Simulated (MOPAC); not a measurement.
Property calculation of ZnHClO

ZnHClO, SMILES [OH][Zn][Cl], computed with PM6-DH2X, closed shell, dispersion DH2X, COSMO solvent dichloromethane (MOPAC 23.2.5).

The geometry comes from this level: PBE0-D4/def2-TZVP.

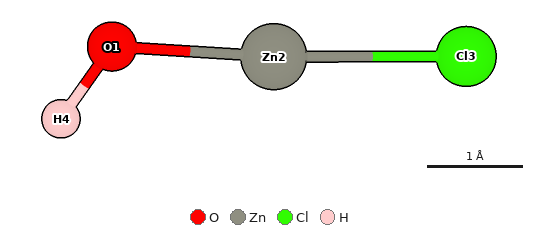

Figure 1. The structure as given in the input (ball-and-stick view, seen at a tilt; atoms are numbered from 1 in the order of the input). Sticks mark near contacts.

**Results in brief**

| quantity | value |
| --- | --- |
| outcome | converged |
| heat of formation | −69.49 kcal/mol |
| basis functions | 18 |
| HOMO | −11.43 eV |
| LUMO | −0.96 eV |
| dipole moment | 1.98 D |
| hardware | 1 thread of Intel Xeon @ 2.50GHz (Skylake/Cascade Lake), 64 GiB of memory available, shared host |
| peak memory | 0.11 GiB |

MOPAC's energies along a path are heats of formation.

**Input file (run.mop)**
```
EPS=8.93 PRTINT 1SCF DENSITY VECTORS BONDS PM6-DH2X THREADS=1 AUX(PRECISION=6)
ClHOZn charge 0

O  -0.71600 1  0.88540 1 -0.62070 1
Zn  0.44130 1 -0.15550 1  0.21430 1
Cl  1.89720 1 -1.27650 1  1.19610 1
H  -1.56710 1  0.48630 1 -0.81000 1
```

**File mol.xyz**
```
4
ClHOZn charge 0
O     -0.716000     0.885400    -0.620700
Zn     0.441300    -0.155500     0.214300
Cl     1.897200    -1.276500     1.196100
H     -1.567100     0.486300    -0.810000
```

Launched with:
```bash
obabel mol.xyz -omop -xk "EPS=8.93 PRTINT 1SCF DENSITY VECTORS BONDS PM6-DH2X THREADS=1 AUX(PRECISION=6)" -O run.mop
mopac run.mop
```

**Log**
```
MOPAC v23.2.5
PM6-DH2X CALCULATION RESULTS

 *  PM6-DH2X   - CORRECT DISPERSION, HALOGEN AND HYDROGEN BOND TERMS USING PM6-DH2X
 *  EPS=8.93   - USE COSMO IMPLICIT SOLVATION MODEL
 *  1SCF       - DO 1 SCF AND THEN STOP
 *  THREADS=1  - MULTI-THREADING NOT USED
 *  PRTINT     - INTERATOMIC DISTANCES TO BE PRINTED
 *  AUX        - OUTPUT AUXILIARY INFORMATION
 *  VECTORS    - FINAL EIGENVECTORS TO BE PRINTED
 *  DENSITY    - FINAL DENSITY MATRIX TO BE PRINTED
 *  BONDS      - FINAL BOND-ORDER MATRIX TO BE PRINTED
EPS=8.93 PRTINT 1SCF DENSITY VECTORS BONDS PM6-DH2X THREADS=1 AUX(PRECISION=6)
 ClHOZn charge 0

   ATOM   CHEMICAL          X               Y               Z
  NUMBER   SYMBOL      (ANGSTROMS)     (ANGSTROMS)     (ANGSTROMS)

     1       O         -0.71600000  *   0.88540000  *  -0.62070000  *
     2      Zn          0.44130000  *  -0.15550000  *   0.21430000  *
     3      Cl          1.89720000  *  -1.27650000  *   1.19610000  *
     4       H         -1.56710000  *   0.48630000  *  -0.81000000  *

          CARTESIAN COORDINATES

    NO.       ATOM           X           Y           Z

     1         O         -0.7160      0.8854     -0.6207
     2        Zn          0.4413     -0.1555      0.2143
     3        Cl          1.8972     -1.2765      1.1961
     4         H         -1.5671      0.4863     -0.8100

           Empirical Formula: H O Zn Cl  =     4 atoms

      MOLECULAR POINT GROUP   :   Cs

      RHF CALCULATION, NO. OF DOUBLY OCCUPIED LEVELS = 8

            INTERATOMIC DISTANCES

                  O  1      Zn  2      Cl  3       H  4
 ------------------------------------------------------
     O    1   0.000000
    Zn    2   1.766364   0.000000
    Cl    3   3.847517   2.083319   0.000000
     H    4   0.958899   2.344092   4.374160   0.000000

          *********************************************
          *                                           *
          *                 WARNING                   *
          *                                           *
          *********************************************

          Dispersion parameters missing for Zinc

          *********************************************
          *                                           *
          *              END OF WARNING               *
          *                                           *
          *********************************************

 -------------------------------------------------------------------------------
 EPS=8.93 PRTINT 1SCF DENSITY VECTORS BONDS PM6-DH2X THREADS=1 AUX(PRECISION=6)
 ClHOZn charge 0

     1SCF WAS SPECIFIED, SO BFGS WAS NOT USED
     SCF FIELD WAS ACHIEVED

                              PM6-DH2X CALCULATION

          FINAL HEAT OF FORMATION =        -69.48754 KCAL/MOL =    -290.73586 KJ/MOL
          VAN DER WAALS AREA      =         90.44 SQUARE ANGSTROMS

          DIELECTRIC ENERGY       =         -0.49893 EV
          COSMO AREA              =         90.44 SQUARE ANGSTROMS
          COSMO VOLUME            =         67.10 CUBIC ANGSTROMS

          IONIZATION POTENTIAL    =         11.428786 EV
          HOMO LUMO ENERGIES (EV) =        -11.429 -0.965
          NO. OF FILLED LEVELS    =          8
          MOLECULAR WEIGHT        =        117.8403         POINT GROUP:  Cs

          MOLECULAR DIMENSIONS (Angstroms)

            Atom       Atom       Distance
            H     4   Cl     3     4.37416
            O     1    H     4     0.74795
            O     1   Zn     2     0.00004

          SCF CALCULATIONS        =          2

          WALL-CLOCK TIME         =      0.012 SECONDS
          COMPUTATION TIME        =      0.010 SECONDS

   ATOM   CHEMICAL          X               Y               Z
  NUMBER   SYMBOL      (ANGSTROMS)     (ANGSTROMS)     (ANGSTROMS)

     1       O         -0.71600000  *   0.88540000  *  -0.62070000  *
     2      Zn          0.44130000  *  -0.15550000  *   0.21430000  *
     3      Cl          1.89720000  *  -1.27650000  *   1.19610000  *
     4       H         -1.56710000  *   0.48630000  *  -0.81000000  *

                             CARTESIAN COORDINATES

   1    O       -0.716000000     0.885400000    -0.620700000
   2   Zn        0.441300000    -0.155500000     0.214300000
   3   Cl        1.897200000    -1.276500000     1.196100000
   4    H       -1.567100000     0.486300000    -0.810000000

            INTERATOMIC DISTANCES

                  O  1      Zn  2      Cl  3       H  4
 ------------------------------------------------------
     O    1   0.000000
    Zn    2   1.766364   0.000000
    Cl    3   3.847517   2.083319   0.000000
     H    4   0.958899   2.344092   4.374160   0.000000

           Empirical Formula: H O Zn Cl  =     4 atoms

      MOLECULAR POINT GROUP   :   Cs

                EIGENVECTORS

   Root No.       1         2         3         4         5         6         7         8

                 1 a'      2 a'      3 a'      4 a'      5 a'      1 a"      6 a'      2 a"

               -28.468   -25.906   -16.997   -14.949   -12.562   -11.992   -11.517   -11.429

  S   O    1    0.8123   -0.1969    0.1634    0.2475    0.2483   -0.0003   -0.0398    0.0002
  Px  O    1   -0.1313    0.0570    0.7480    0.1768   -0.0548   -0.3072   -0.0169    0.1489
  Py  O    1   -0.1621    0.0300    0.0714    0.2348    0.8073    0.2842   -0.1046   -0.1373
  Pz  O    1    0.0075    0.0115    0.2684   -0.0163   -0.3154    0.7804    0.0281   -0.3788
  S  Zn    2    0.2916    0.1251    0.3507   -0.4916   -0.0439    0.0000    0.0066    0.0001
  Px Zn    2   -0.1267    0.0722   -0.0622   -0.1699    0.2402   -0.0732    0.0584   -0.0117
  Py Zn    2    0.0926   -0.0523    0.1562    0.1927   -0.0541    0.0682    0.0963    0.0102
  Pz Zn    2   -0.0835    0.0476   -0.0811   -0.1376    0.1144    0.1861   -0.0120    0.0294
  S  Cl    3    0.1928    0.9575   -0.0934    0.1704   -0.0194    0.0000    0.0005   -0.0000
  Px Cl    3   -0.0288   -0.0538   -0.0912    0.4930   -0.1451   -0.1425    0.6338   -0.3160
  Py Cl    3    0.0217    0.0420    0.0938   -0.3588    0.2460    0.1334    0.7554    0.2865
  Pz Cl    3   -0.0192   -0.0365   -0.0700    0.3249   -0.1469    0.3648   -0.0217    0.7953
  x2 Cl    3    0.0012    0.0004    0.0004   -0.0031   -0.0009    0.0002   -0.0014    0.0002
  xz Cl    3    0.0035    0.0012    0.0044   -0.0084   -0.0001   -0.0012   -0.0004   -0.0005
  z2 Cl    3   -0.0009    0.0001   -0.0014    0.0025   -0.0000   -0.0018    0.0002   -0.0006
  yz Cl    3   -0.0025   -0.0009   -0.0041    0.0060   -0.0006    0.0007   -0.0007    0.0001
  xy Cl    3   -0.0038   -0.0014   -0.0057    0.0092   -0.0005   -0.0010   -0.0007   -0.0003
  S   H    4    0.3755   -0.0908   -0.3848   -0.1376   -0.0704    0.0001    0.0264   -0.0001

   Root No.       9        10        11        12        13        14        15

                 7 a'      8 a'      3 a"      9 a'     10 a'     11 a'     12 a'

                -0.965     1.317     1.637     4.729     6.185    88.504    88.544

  S   O    1   -0.2028   -0.0480    0.0017    0.2875   -0.1550    0.0009    0.0002
  Px  O    1   -0.0733   -0.0148    0.0615    0.0929    0.5010    0.0016    0.0007
  Py  O    1    0.2476   -0.0910   -0.0549   -0.2357    0.1485   -0.0011    0.0002
  Pz  O    1   -0.1199    0.0217   -0.1565    0.1224    0.1429    0.0010    0.0002
  S  Zn    2    0.7025   -0.0344   -0.0009   -0.0809   -0.1758    0.0221    0.0029
  Px Zn    2    0.0801    0.6298   -0.3564    0.5876    0.0634    0.0044    0.0056
  Py Zn    2   -0.0361    0.7498    0.2943   -0.4826   -0.1645   -0.0047    0.0056
  Pz Zn    2    0.0473    0.0041    0.8606    0.4079    0.0856    0.0034    0.0002
  S  Cl    3   -0.0856    0.0021    0.0002   -0.0204    0.0101   -0.0015   -0.0002
  Px Cl    3    0.4107   -0.0779    0.0428    0.1594   -0.0042   -0.0011    0.0006
  Py Cl    3   -0.3217   -0.0987   -0.0354   -0.1208    0.0132    0.0010    0.0007
  Pz Cl    3    0.2783    0.0016   -0.1066    0.1067   -0.0065   -0.0008   -0.0000
  x2 Cl    3    0.0023   -0.0066    0.0007    0.0009    0.0003   -0.2824    0.8218
  xz Cl    3    0.0084   -0.0023   -0.0034    0.0028   -0.0006   -0.5976    0.2045
  z2 Cl    3   -0.0025    0.0001   -0.0054   -0.0008    0.0002    0.1615   -0.0343
  yz Cl    3   -0.0067   -0.0027    0.0026   -0.0021    0.0008    0.3825    0.4278
  xy Cl    3   -0.0098   -0.0014   -0.0030   -0.0031    0.0010    0.6246    0.3140
  S   H    4    0.1313    0.1129   -0.0037   -0.1879    0.7828    0.0008   -0.0001

              NET ATOMIC CHARGES AND DIPOLE CONTRIBUTIONS

  ATOM NO.   TYPE          CHARGE      No. of ELECS.   s-Pop       p-Pop       d-Pop
    1          O          -0.711791        6.7118     1.69973     5.01206
    2         Zn           0.477450        1.5225     0.93474     0.58781
    3         Cl          -0.121931        7.1219     1.98431     5.13696     0.00066
    4          H           0.356272        0.6437     0.64373
 DIPOLE           X         Y         Z       TOTAL
 POINT-CHG.    -0.333    -1.804     0.527     1.909
 HYBRID        -0.676     0.108    -0.312     0.752
 SUM           -1.009    -1.696     0.215     1.985

                     DENSITY MATRIX IS

               S  O  1   PX  O  1   PY  O  1   PZ  O  1    S Zn  2   PX Zn  2
 ------------------------------------------------------------------------------
  S  O    1   1.699730
 PX  O    1   0.070574   1.461997
 PY  O    1   0.273419  -0.064651   1.699572
 PZ  O    1  -0.072122  -0.163602   0.061416   1.850492
  S Zn    2   0.273573   0.293170  -0.340187   0.239622   0.934744
 PX Zn    2  -0.224061  -0.098441   0.293949  -0.281758   0.047196   0.241214
 PY Zn    2   0.282956   0.235306   0.008122   0.216100  -0.032978  -0.140945
 PZ Zn    2  -0.191284  -0.260251   0.238679   0.156211   0.031408   0.110466
  S Cl    3  -0.019647  -0.018784   0.030165  -0.018421   0.120650   0.033957
 PX Cl    3   0.065929   0.027207  -0.136486   0.077409  -0.557898  -0.124026
 PY Cl    3  -0.066232  -0.036544   0.076569  -0.058104   0.430125   0.290984
 PZ Cl    3   0.049985   0.040666  -0.097049   0.009014  -0.376130  -0.247129
 X2 Cl    3   0.000075  -0.000650  -0.002900   0.001068   0.004231   0.000108
 XZ Cl    3   0.002413   0.003511  -0.005019   0.001301   0.013667   0.001671
 Z2 Cl    3  -0.000765  -0.000016   0.000332  -0.003226  -0.003968  -0.000141
 YZ Cl    3  -0.002358  -0.003803   0.002611  -0.001018  -0.010442  -0.001488
 XY Cl    3  -0.003171  -0.003753   0.003563  -0.004551  -0.015521  -0.001778
  S  H    4   0.414848  -0.726478  -0.365855  -0.152293   0.068157  -0.044406

              PY Zn  2   PZ Zn  2    S Cl  3   PX Cl  3   PY Cl  3   PZ Cl  3
 ------------------------------------------------------------------------------
 PY Zn    2   0.179650
 PZ Zn    2  -0.087499   0.166942
  S Cl    3  -0.025753   0.022708   1.984312
 PX Cl    3   0.273700  -0.241276   0.077165   1.595994
 PY Cl    3   0.033460   0.188482  -0.059815   0.290500   1.741504
 PZ Cl    3   0.181336   0.071216   0.052140  -0.253317   0.197774   1.799465
 X2 Cl    3  -0.001010   0.000534   0.000057  -0.004928   0.000026  -0.001362
 XZ Cl    3  -0.001568   0.000625  -0.000031  -0.009198   0.005808  -0.007921
 Z2 Cl    3   0.000135  -0.001022   0.000868   0.003916  -0.002604  -0.000372
 YZ Cl    3   0.000693  -0.000484   0.000076   0.005949  -0.006339   0.005496
 XY Cl    3   0.000967  -0.001585   0.000096   0.010175  -0.009644   0.005910
  S  H    4  -0.081467   0.012187  -0.001413  -0.023420   0.040369  -0.023882

              X2 Cl  3   XZ Cl  3   Z2 Cl  3   YZ Cl  3   XY Cl  3    S  H  4
 ------------------------------------------------------------------------------
 X2 Cl    3   0.000029
 XZ Cl    3   0.000066   0.000210
 Z2 Cl    3  -0.000021  -0.000056   0.000026
 YZ Cl    3  -0.000044  -0.000158   0.000043   0.000123
 XY Cl    3  -0.000070  -0.000230   0.000073   0.000178   0.000269
  S  H    4   0.001418   0.001269  -0.000305  -0.000185  -0.000771   0.643728

          ATOMIC ORBITAL ELECTRON POPULATIONS

     Atom    s        px        py        pz      x^2-y^2     xz        z^2       yz        xy
    1  O   1.69973   1.46200   1.69957   1.85049
    2 Zn   0.93474   0.24121   0.17965   0.16694
    3 Cl   1.98431   1.59599   1.74150   1.79946   0.00003   0.00021   0.00003   0.00012   0.00027
    4  H   0.64373

          BONDING CONTRIBUTION OF EACH M.O.

  1.2957  0.1928  1.5706  1.5479  0.6925  0.2786  0.1177  0.0744 -2.1653 -0.2504
 -0.3529 -1.2674 -1.7318 -0.0021 -0.0001 -0.0000 -0.0000 -0.0000

            (VALENCIES)   BOND ORDERS

     1  O     (1.845)     2 Zn 0.928     4  H 0.857     3 Cl 0.060

     2 Zn     (1.965)     3 Cl 1.024     1  O 0.928     4  H 0.013

     3 Cl     (1.087)     2 Zn 1.024     1  O 0.060

     4  H     (0.873)     1  O 0.857     2 Zn 0.013

 *                    *
 * JOB ENDED NORMALLY *
 *                    *

 TOTAL JOB TIME:             0.02 SECONDS

 == MOPAC DONE ==
```

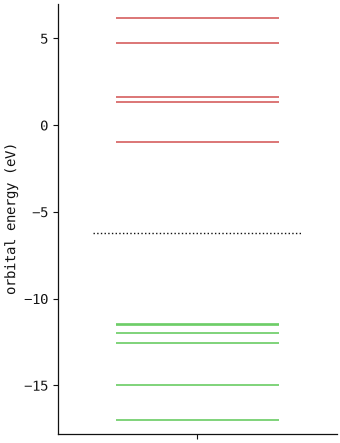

Figure 2. Orbital energies near the frontier; the dotted line parts filled from empty levels, and levels within 0.02 eV of each other stand side by side. Highest filled −11.43 eV, lowest empty −0.96 eV, 10.47 eV apart.
